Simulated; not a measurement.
# The pair FH···C₂H₆O: a pair, distance and turn

A grid of calculations on the pair FH···C₂H₆O, to see where the energy is lowest and how it rises around there.

Program: an electronic-structure code. Level of theory: RKS PBE-D4/def2-SVPD. These are calculated values, not measurements.

### 1 Where the work starts

11 atoms, charge 0, spin multiplicity 1.

Atoms are counted from 1 here; the program's logs count them from 0.

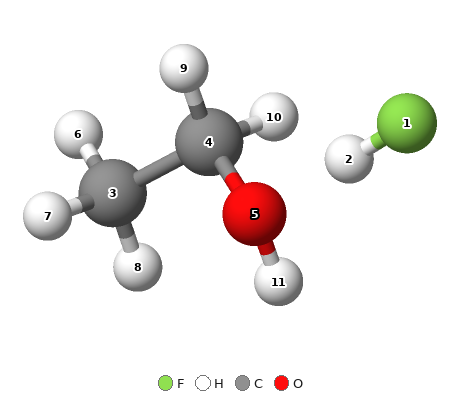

The starting geometry (fluorine green, hydrogen white, carbon grey, oxygen red); atoms are numbered from 1 in the order of the file.

Coordinates:

```csv
atom,x (Å),y (Å),z (Å)
F1,0.3910,0.6783,-3.1916
H2,0.3778,0.2189,-2.3422
C3,-0.0453,-0.2681,1.5210
C4,-0.1111,0.3978,0.1567
O5,0.3025,-0.4878,-0.9037
H6,-0.3347,0.4526,2.3099
H7,0.9778,-0.6300,1.7343
H8,-0.7432,-1.1272,1.5832
H9,0.5872,1.2529,0.0962
H10,-1.1310,0.7871,-0.0507
H11,-0.2710,-1.2745,-0.9129
```

This geometry comes from a loose relaxation at PBE in a small basis, which is not shown.

### 2 Relaxing the molecule

The input, input.yaml:

```yaml
crystal:
  periodic: [false, false, false]
  atoms:
    - { symbol: F, position_ang: [0.391043, 0.67829, -3.19164] }
    - { symbol: H, position_ang: [0.377814, 0.218896, -2.342237] }
    - { symbol: C, position_ang: [-0.045261, -0.26811, 1.520981] }
    - { symbol: C, position_ang: [-0.111121, 0.397833, 0.15671] }
    - { symbol: O, position_ang: [0.302532, -0.487774, -0.903749] }
    - { symbol: H, position_ang: [-0.334676, 0.45264, 2.309868] }
    - { symbol: H, position_ang: [0.977766, -0.629988, 1.734263] }
    - { symbol: H, position_ang: [-0.743216, -1.127189, 1.583222] }
    - { symbol: H, position_ang: [0.587206, 1.252904, 0.096201] }
    - { symbol: H, position_ang: [-1.130958, 0.787108, -0.050677] }
    - { symbol: H, position_ang: [-0.271029, -1.274508, -0.912941] }
basis:
  gaussian: { orbitals: def2-SVPD }
hamiltonian:
  xc: pbe
  dispersion: d4
output:
  forces: true
relax:
  f_tol: 0.003
  max_steps: 120
```

Run with:

```bash
> dft run input.yaml --threads 1 --pin off --max-ram 2560MiB --backend cpu --events-out ev --progress --plain --runs-dir out
```

What it wrote, cut to the lines that bear on the results:

```text
Warning: RAYON_NUM_THREADS=1 ignored (pool sized by the plan → 1); use --threads N
[...]
Functional definition: PBE
[...]
1156 factors; their error is unknown
[...]
mean field -6940.01192496 eV, -255.0407341332 hartree, gradient 7.4e-5 eV, S^2 0.000000; 0 other end points of the search recorded, 0 dependent functions left out
[...]
reference -6940.01197166 eV, -255.0407358493 hartree; 18, 18 occupied and 124, 124 virtual orbitals, 1156 factors
relax step   1: F+E_penalty+E_count = -6940.13646183 eV  Δ(F+E_penalty+E_count) = +0.000e0 eV  max|allowed force component| = 1.582e-2 eV/Å  Δτ_max = 0.0000 Å  (27 SCF iters, accepted)
[...]
relax step   3: F+E_penalty+E_count = -6940.13647988 eV  Δ(F+E_penalty+E_count) = -2.405e-6 eV  max|allowed force component| = 3.445e-3 eV/Å  Δτ_max = 0.0010 Å  (19 SCF iters, accepted)
[...]
relax step   4: F+E_penalty+E_count = -6940.13648177 eV  Δ(F+E_penalty+E_count) = -1.888e-6 eV  max|allowed force component| = 1.681e-3 eV/Å  Δτ_max = 0.0022 Å  (31 SCF iters, accepted)
1156 factors; their error is unknown
mean field -6940.01195706 eV, -255.0407353129 hartree, gradient 1.6e-5 eV, S^2 0.000000; 1 other end points of the search recorded, 0 dependent functions left out
[...]
reference -6940.01200376 eV, -255.0407370290 hartree; 18, 18 occupied and 124, 124 virtual orbitals, 1156 factors
Total energy: -6940.13652847 eV, -255.0453132276 hartree
Atom 0 at     0.394426     0.676030    -3.192592 Å, force     0.000289     0.000638    -0.001681 eV/Å
Atom 1 at     0.379053     0.218392    -2.342797 Å, force    -0.000074    -0.000396     0.001445 eV/Å
Atom 2 at    -0.044636    -0.268587     1.520780 Å, force     0.000307    -0.000093     0.000759 eV/Å
Atom 3 at    -0.112321     0.398928     0.157618 Å, force     0.000182    -0.000312    -0.001665 eV/Å
Atom 4 at     0.300748    -0.486430    -0.903622 Å, force    -0.000663    -0.000672     0.001012 eV/Å
Atom 5 at    -0.333762     0.451474     2.310419 Å, force     0.000061    -0.000069    -0.000095 eV/Å
Atom 6 at     0.978852    -0.629939     1.732968 Å, force    -0.000122     0.000018    -0.000059 eV/Å
Atom 7 at    -0.741980    -1.128100     1.583258 Å, force    -0.000008    -0.000226     0.000049 eV/Å
Atom 8 at     0.585578     1.254218     0.096267 Å, force     0.000006     0.000295     0.000048 eV/Å
Atom 9 at    -1.132543     0.787047    -0.049578 Å, force    -0.000316     0.000190     0.000333 eV/Å
Atom 10 at    -0.273314    -1.272931    -0.912721 Å, force     0.000338     0.000628    -0.000146 eV/Å
Dipole moment:    -0.293000    -0.304592     0.879494 e Å
```

Wall time 20 s (1 thread of Arm Neoverse V1, shared host); peak memory 0.15 GiB.

Along the way:

```csv
step,energy from step 1 (eV),largest force component (eV/Å)
1,0.0000,0.0158
2,0.0000,0.0076
3,0.0000,0.0034
4,0.0000,0.0017
```

Distances of close pairs at the start and the end, largest changes first:

```csv
bond,before (Å),after (Å),change (Å)
F1–H2,0.966,0.965,-0.000
C4–O5,1.442,1.442,+0.000
C3–C4,1.520,1.519,-0.000
O5–H11,0.974,0.974,+0.000
C4–H10,1.111,1.111,-0.000
C4–H9,1.106,1.106,-0.000
C3–H7,1.106,1.106,+0.000
C3–H8,1.109,1.109,-0.000
```

### 3 Reference: C₂H₆O by itself, as typed

The input, input.yaml:

```yaml
crystal:
  periodic: [false, false, false]
  atoms:
    - { symbol: C, position_ang: [-0.044636, -0.268587, 1.52078] }
    - { symbol: C, position_ang: [-0.112321, 0.398928, 0.157618] }
    - { symbol: O, position_ang: [0.300748, -0.48643, -0.903622] }
    - { symbol: H, position_ang: [-0.333762, 0.451474, 2.310419] }
    - { symbol: H, position_ang: [0.978852, -0.629939, 1.732968] }
    - { symbol: H, position_ang: [-0.74198, -1.1281, 1.583258] }
    - { symbol: H, position_ang: [0.585578, 1.254218, 0.096267] }
    - { symbol: H, position_ang: [-1.132543, 0.787047, -0.049578] }
    - { symbol: H, position_ang: [-0.273314, -1.272931, -0.912721] }
basis:
  gaussian: { orbitals: def2-SVPD }
hamiltonian:
  xc: pbe
  dispersion: d4
output:
  forces: true
```

Run with:

```bash
> dft run input.yaml --threads 1 --pin off --max-ram 2560MiB --backend cpu --events-out ev --progress --plain --runs-dir out
```

What it wrote, cut to the lines that bear on the results:

```text
Warning: RAYON_NUM_THREADS=1 ignored (pool sized by the plan → 1); use --threads N
[...]
[... 1 set-up line as earlier in the session ...]
[...]
907 factors; their error is unknown
[...]
mean field -4210.74845510 eV, -154.7421515770 hartree, gradient 2.3e-5 eV, S^2 0.000000; 0 other end points of the search recorded, 0 dependent functions left out
[...]
reference -4210.74849644 eV, -154.7421530962 hartree; 13, 13 occupied and 98, 98 virtual orbitals, 907 factors
Total energy: -4210.84857553 eV, -154.7458309352 hartree
Atom 0 at    -0.044636    -0.268587     1.520780 Å, force    -0.044511     0.097039     0.114165 eV/Å
Atom 1 at    -0.112321     0.398928     0.157618 Å, force     0.121927    -0.489023    -0.428308 eV/Å
Atom 2 at     0.300748    -0.486430    -0.903622 Å, force    -0.015807     0.227209     0.113505 eV/Å
Atom 3 at    -0.333762     0.451474     2.310419 Å, force    -0.006122     0.002890     0.072278 eV/Å
Atom 4 at     0.978852    -0.629939     1.732968 Å, force     0.004572    -0.006832    -0.014473 eV/Å
Atom 5 at    -0.741980    -1.128100     1.583258 Å, force     0.002973    -0.002703    -0.012730 eV/Å
Atom 6 at     0.585578     1.254218     0.096267 Å, force     0.023268     0.028985     0.024953 eV/Å
Atom 7 at    -1.132543     0.787047    -0.049578 Å, force    -0.071906     0.047864     0.051182 eV/Å
Atom 8 at    -0.273314    -1.272931    -0.912721 Å, force    -0.014395     0.094571     0.079429 eV/Å
Dipole moment:    -0.248629    -0.046659     0.250613 e Å
```

Run time: 2.5 s. Hardware: 1 thread of Arm Neoverse V1, shared host; peak memory 0.11 GiB.

### 4 The part HF alone, at the geometry typed

The input, input.yaml:

```yaml
crystal:
  periodic: [false, false, false]
  atoms:
    - { symbol: F, position_ang: [0.394426, 0.67603, -3.192592] }
    - { symbol: H, position_ang: [0.379053, 0.218392, -2.342797] }
basis:
  gaussian: { orbitals: def2-SVPD }
hamiltonian:
  xc: pbe
  dispersion: d4
output:
  forces: true
```

Run with:

```bash
> dft run input.yaml --threads 1 --pin off --max-ram 2560MiB --backend cpu --events-out ev --progress --plain --runs-dir out
```

What it wrote, cut to the lines that bear on the results:

```text
Warning: RAYON_NUM_THREADS=1 ignored (pool sized by the plan → 1); use --threads N
[...]
[... 1 set-up line as earlier in the session ...]
[...]
249 factors; their error is unknown
[...]
mean field -2728.72080774 eV, -100.2786400911 hartree, gradient 6.0e-5 eV, S^2 0.000000; 0 other end points of the search recorded, 0 dependent functions left out
[...]
reference -2728.72083470 eV, -100.2786410817 hartree; 5, 5 occupied and 26, 26 virtual orbitals, 249 factors
Total energy: -2728.72274705 eV, -100.2787113594 hartree
Atom 0 at     0.394426     0.676030    -3.192592 Å, force    -0.025664    -0.763981     1.418648 eV/Å
Atom 1 at     0.379053     0.218392    -2.342797 Å, force     0.025664     0.763981    -1.418648 eV/Å
Dipole moment:    -0.006110    -0.181878     0.337733 e Å
```

Run time: 0.21 s. Hardware: 1 thread of Arm Neoverse V1, shared host; peak memory 0.063 GiB.

### 5 Plan of the scan

- distance O5···H2: 11 values from 1.348 to 2.748 Å
- turn of F1, H2 about its own atom H2: 10 values from −180 to 144 °, periodic

Nothing else is relaxed (both partners rigid). Energies count from the two partners far apart, frozen as in the relaxed pair, each in its own basis (no counterpoise correction). Points are written as (first, second).

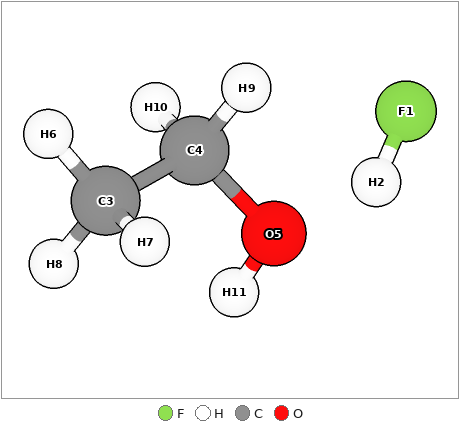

The geometry at (1.607 Å, −36°).

Of the runs on the grid, 3 are shown in the steps below; the others differ only in the two coordinates.

### 6 Grid point (1.607 Å, −36°)

The input, input.yaml:

```yaml
crystal:
  periodic: [false, false, false]
  atoms:
    - { symbol: F, position_ang: [0.264592, 1.077522, -2.772366] }
    - { symbol: H, position_ang: [0.37918, 0.21953, -2.34512] }
    - { symbol: C, position_ang: [-0.044636, -0.268587, 1.52078] }
    - { symbol: C, position_ang: [-0.112321, 0.398928, 0.157618] }
    - { symbol: O, position_ang: [0.300748, -0.48643, -0.903622] }
    - { symbol: H, position_ang: [-0.333762, 0.451474, 2.310419] }
    - { symbol: H, position_ang: [0.978852, -0.629939, 1.732968] }
    - { symbol: H, position_ang: [-0.74198, -1.1281, 1.583258] }
    - { symbol: H, position_ang: [0.585578, 1.254218, 0.096267] }
    - { symbol: H, position_ang: [-1.132543, 0.787047, -0.049578] }
    - { symbol: H, position_ang: [-0.273314, -1.272931, -0.912721] }
basis:
  gaussian: { orbitals: def2-SVPD }
hamiltonian:
  xc: pbe
  dispersion: d4
output:
  forces: true
```

Run with:

```bash
> dft run input.yaml --threads 1 --pin off --max-ram 2560MiB --backend cpu --events-out ev --progress --plain --runs-dir out
```

What it wrote, cut to the lines that bear on the results:

```text
Warning: RAYON_NUM_THREADS=1 ignored (pool sized by the plan → 1); use --threads N
[...]
[... 1 set-up line as earlier in the session ...]
[...]
1156 factors; their error is unknown
[...]
mean field -6939.85619857 eV, -255.0350112939 hartree, gradient 6.7e-5 eV, S^2 0.000000; 0 other end points of the search recorded, 0 dependent functions left out
[...]
reference -6939.85624491 eV, -255.0350129969 hartree; 18, 18 occupied and 124, 124 virtual orbitals, 1156 factors
Total energy: -6939.98405502 eV, -255.0397099317 hartree
Atom 0 at     0.264592     1.077522    -2.772366 Å, force     0.104261    -0.026899    -0.619663 eV/Å
Atom 1 at     0.379180     0.219530    -2.345120 Å, force    -0.153646     0.622228     0.454033 eV/Å
Atom 2 at    -0.044636    -0.268587     1.520780 Å, force     0.005164    -0.031193    -0.013246 eV/Å
Atom 3 at    -0.112321     0.398928     0.157618 Å, force     0.007744     0.055966    -0.065851 eV/Å
Atom 4 at     0.300748    -0.486430    -0.903622 Å, force     0.025908    -0.594733     0.168008 eV/Å
Atom 5 at    -0.333762     0.451474     2.310419 Å, force    -0.000115     0.004880    -0.004331 eV/Å
Atom 6 at     0.978852    -0.629939     1.732968 Å, force     0.001858    -0.003184     0.007440 eV/Å
Atom 7 at    -0.741980    -1.128100     1.583258 Å, force    -0.000073    -0.005477     0.008994 eV/Å
Atom 8 at     0.585578     1.254218     0.096267 Å, force    -0.025956    -0.012001    -0.026296 eV/Å
Atom 9 at    -1.132543     0.787047    -0.049578 Å, force     0.022625     0.004325    -0.019155 eV/Å
Atom 10 at    -0.273314    -1.272931    -0.912721 Å, force     0.012230    -0.013911     0.110067 eV/Å
Dipole moment:    -0.234669    -0.453643     0.662403 e Å
```

Run time: 4.5 s. Hardware: 1 thread of Arm Neoverse V1, shared host; peak memory 0.14 GiB.

That is −0.41 eV from the zero.

### 7 Grid point (2.032 Å, −180°)

Edit input.yaml of step 6 so:

```diff
@@ -3,4 +3,4 @@
   atoms:
-    - { symbol: F, position_ang: [0.264592, 1.077522, -2.772366] }
-    - { symbol: H, position_ang: [0.37918, 0.21953, -2.34512] }
+    - { symbol: F, position_ang: [0.339704, -0.059303, -1.882864] }
+    - { symbol: H, position_ang: [0.399923, 0.406234, -2.72635] }
     - { symbol: C, position_ang: [-0.044636, -0.268587, 1.52078] }
```

Run with:

```bash
> dft run input.yaml --threads 1 --pin off --max-ram 2560MiB --backend cpu --events-out ev --progress --plain --runs-dir out
```

What it wrote, cut to the lines that bear on the results:

```text
Warning: RAYON_NUM_THREADS=1 ignored (pool sized by the plan → 1); use --threads N
[...]
[... 1 set-up line as earlier in the session ...]
[...]
1156 factors; their error is unknown
[...]
mean field -6919.76137827 eV, -254.2965402688 hartree, gradient 2.0e-5 eV, S^2 0.000000; 2 other end points of the search recorded, 0 dependent functions left out
[...]
reference -6919.76142295 eV, -254.2965419106 hartree; 18, 18 occupied and 124, 124 virtual orbitals, 1156 factors
Total energy: -6919.90016050 eV, -254.3016404216 hartree
Atom 0 at     0.339704    -0.059303    -1.882864 Å, force     1.092114    12.740540   -30.937843 eV/Å
Atom 1 at     0.399923     0.406234    -2.726350 Å, force     1.441073     6.725055   -11.781520 eV/Å
Atom 2 at    -0.044636    -0.268587     1.520780 Å, force     0.015653    -0.224832    -0.138700 eV/Å
Atom 3 at    -0.112321     0.398928     0.157618 Å, force    -0.811342     1.540602     3.371866 eV/Å
Atom 4 at     0.300748    -0.486430    -0.903622 Å, force     0.745073   -16.141459    38.229104 eV/Å
Atom 5 at    -0.333762     0.451474     2.310419 Å, force    -0.015837     0.331444     0.235128 eV/Å
Atom 6 at     0.978852    -0.629939     1.732968 Å, force    -0.067199     0.008970     0.018284 eV/Å
Atom 7 at    -0.741980    -1.128100     1.583258 Å, force     0.116067     0.129444    -0.090697 eV/Å
Atom 8 at     0.585578     1.254218     0.096267 Å, force     0.238091    -0.160101    -0.218709 eV/Å
Atom 9 at    -1.132543     0.787047    -0.049578 Å, force    -0.079439    -0.365050    -0.364024 eV/Å
Atom 10 at    -0.273314    -1.272931    -0.912721 Å, force    -2.674254    -4.584612     1.677111 eV/Å
Dipole moment:    -0.027536     0.110348     0.849737 e Å
```

It took 12 s on 1 thread of Arm Neoverse V1, shared host; peak memory 0.26 GiB.

Energy on the map's scale: 19.7 eV.

### 8 The run at (1.607 Å, 0°)

Edit input.yaml of step 7 so:

```diff
@@ -3,4 +3,4 @@
   atoms:
-    - { symbol: F, position_ang: [0.339704, -0.059303, -1.882864] }
-    - { symbol: H, position_ang: [0.399923, 0.406234, -2.72635] }
+    - { symbol: F, position_ang: [0.394553, 0.677167, -3.194915] }
+    - { symbol: H, position_ang: [0.37918, 0.21953, -2.34512] }
     - { symbol: C, position_ang: [-0.044636, -0.268587, 1.52078] }
```

Run with:

```bash
> dft run input.yaml --threads 1 --pin off --max-ram 2560MiB --backend cpu --events-out ev --progress --plain --runs-dir out
```

What it wrote, cut to the lines that bear on the results:

```text
Warning: RAYON_NUM_THREADS=1 ignored (pool sized by the plan → 1); use --threads N
[...]
[... 1 set-up line as earlier in the session ...]
[...]
1156 factors; their error is unknown
[...]
mean field -6940.01198147 eV, -255.0407362098 hartree, gradient 7.3e-5 eV, S^2 0.000000; 0 other end points of the search recorded, 0 dependent functions left out
[...]
reference -6940.01202817 eV, -255.0407379263 hartree; 18, 18 occupied and 124, 124 virtual orbitals, 1156 factors
Total energy: -6940.13651952 eV, -255.0453128989 hartree
Atom 0 at     0.394553     0.677167    -3.194915 Å, force    -0.000028    -0.004554     0.008115 eV/Å
Atom 1 at     0.379180     0.219530    -2.345120 Å, force    -0.000142     0.001407    -0.001570 eV/Å
Atom 2 at    -0.044636    -0.268587     1.520780 Å, force     0.000174     0.000175     0.001052 eV/Å
Atom 3 at    -0.112321     0.398928     0.157618 Å, force     0.000393    -0.001501    -0.003000 eV/Å
Atom 4 at     0.300748    -0.486430    -0.903622 Å, force    -0.000189     0.003010    -0.005334 eV/Å
Atom 5 at    -0.333762     0.451474     2.310419 Å, force     0.000057    -0.000080     0.000045 eV/Å
Atom 6 at     0.978852    -0.629939     1.732968 Å, force    -0.000084    -0.000000    -0.000087 eV/Å
Atom 7 at    -0.741980    -1.128100     1.583258 Å, force    -0.000011    -0.000235     0.000003 eV/Å
Atom 8 at     0.585578     1.254218     0.096267 Å, force     0.000056     0.000409     0.000214 eV/Å
Atom 9 at    -1.132543     0.787047    -0.049578 Å, force    -0.000498     0.000341     0.000580 eV/Å
Atom 10 at    -0.273314    -1.272931    -0.912721 Å, force     0.000272     0.001029    -0.000018 eV/Å
Dipole moment:    -0.292894    -0.304382     0.878758 e Å
```

It took 4.1 s on 1 thread of Arm Neoverse V1, shared host; peak memory 0.14 GiB.

Energy on the map's scale: −0.6 eV.

### 9 The map

101 points were computed, and 9 have no value (skipped by design, atoms too close, or no result). Energies in eV, from the two partners far apart, frozen as in the relaxed pair, each in its own basis (no counterpoise correction):

```
turn of F1, H2 about its own atom H2 (°) ↓, distance O5···H2 (Å) →  1.348  1.403  1.495  1.607  1.736  1.878  2.032  2.197  2.372  2.556  2.748
                                                               144      –   35.7   27.9   21.7   17.3   12.9    8.5    5.0    2.8    1.5    0.7
                                                               108    8.3    7.1    5.5    3.9    2.5    1.6    0.9    0.5    0.3    0.1    0.0
                                                                72    1.1    0.9    0.5    0.2    0.0   −0.1   −0.1   −0.2   −0.2   −0.1   −0.1
                                                                36   −0.2   −0.3   −0.4   −0.4   −0.4   −0.4   −0.4   −0.3   −0.3   −0.2   −0.2
                                                                 0   −0.4   −0.5   −0.5   −0.6   −0.5   −0.5   −0.4   −0.4   −0.3   −0.3   −0.2
                                                               −36   −0.1   −0.2   −0.3   −0.4   −0.4   −0.4   −0.4   −0.3   −0.3   −0.2   −0.2
                                                               −72    1.8    1.4    0.9    0.5    0.2    0.0   −0.1   −0.2   −0.2   −0.2   −0.1
                                                              −108   13.7   11.7    8.9    6.3    4.1    2.5    1.4    0.8    0.4    0.2    0.1
                                                              −144      –      –      –   28.1   21.3   16.3   11.0    6.6    3.6    1.9    0.9
                                                              −180      –      –      –      –      –   29.6   19.7   12.7    7.2    3.8    1.8
```

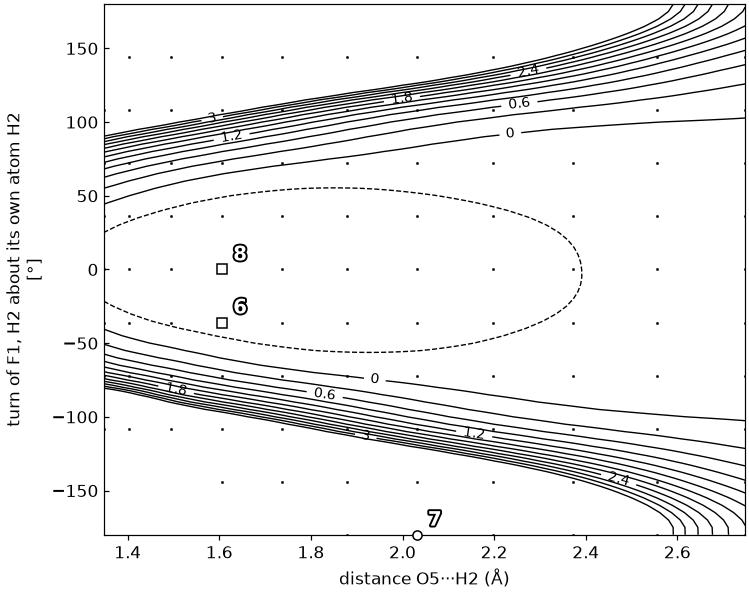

The map; numbers mark the steps of this session that print a point's run. The picture shows contour lines labelled in eV, dots at the grid points, blanks where no value was computed.

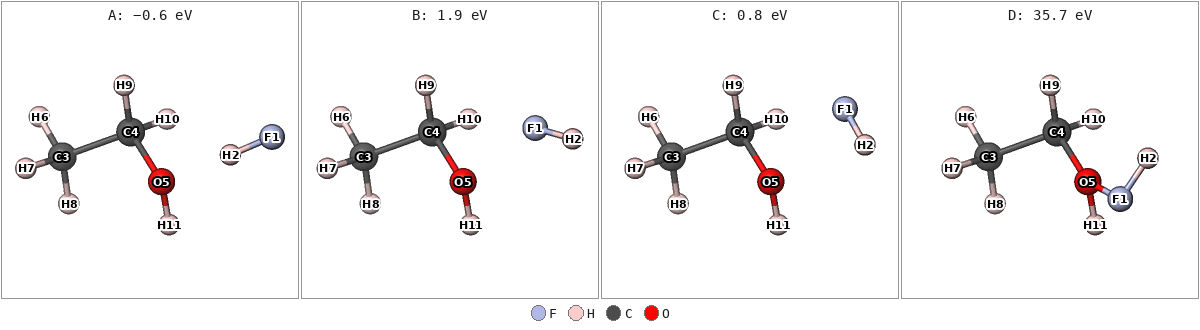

Structures on the grid, at one scale: A at (1.607 Å, 0°); B at (2.556 Å, −144°); C at (2.197 Å, −108°); D at (1.403 Å, 144°).

The largest force on an atom (eV/Å) at each point:

```tsv
turn of F1, H2 about its own atom H2 (°) ↓, distance O5···H2 (Å) →	1.348	1.403	1.495	1.607	1.736	1.878	2.032	2.197	2.372	2.556	2.748
144	–	126	81	46	32	33	27	18	10	6	4
108	29	25	20	14	10	6	4	3	2	2	2
72	6	5	4	2	2	2	2	2	2	2	2
36	2	2	1	1	1	1	1	1	1	1	1
0	2	1	1	0	0	1	1	1	1	1	1
−36	3	2	1	1	1	1	1	1	1	1	1
−72	8	7	5	3	2	2	2	2	2	2	2
−108	41	37	29	22	15	10	6	4	3	2	2
−144	–	–	–	72	34	34	30	21	13	8	5
−180	–	–	–	–	–	91	42	35	24	13	7
```

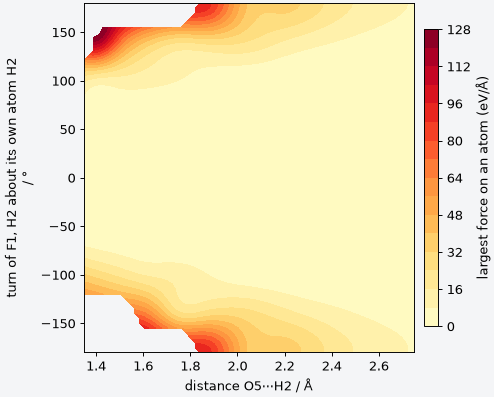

The largest force on an atom over the grid. Drawn: filled contours, blanks where no value was computed.

### 10 Summary of results

| quantity | value |
| --- | --- |
| lowest point | (1.607 Å, 0°), −0.6 eV |
| highest computed point (blank points may lie higher) | (1.403 Å, 144°), 36.3 eV above the lowest |
| largest force on an atom (eV/Å) | 0 at (1.607 Å, 0°) to 126 at (1.403 Å, 144°); 0 at the lowest point |
| time for the whole task | 13 min on 1 thread, shared host |

What this shows: The lowest computed point is at (1.607 Å, 0°), −0.6 eV from the two partners far apart, frozen as in the relaxed pair, each in its own basis (no counterpoise correction). The grid is coarse, so the lowest point of the scanned range may lie between grid points; coordinates that were held can hide deeper minima. No other kind of well shows on this grid. The highest computed point, (1.403 Å, 144°), lies 36.3 eV above the lowest. Round the minimum the two coordinates are nearly uncoupled. Between some neighbouring points the energy changes steeply, from close contacts of the rigid frames or a change of state; the map doesn't tell which. No counterpoise correction was made, so wells between separate parts tend to come out somewhat too deep.
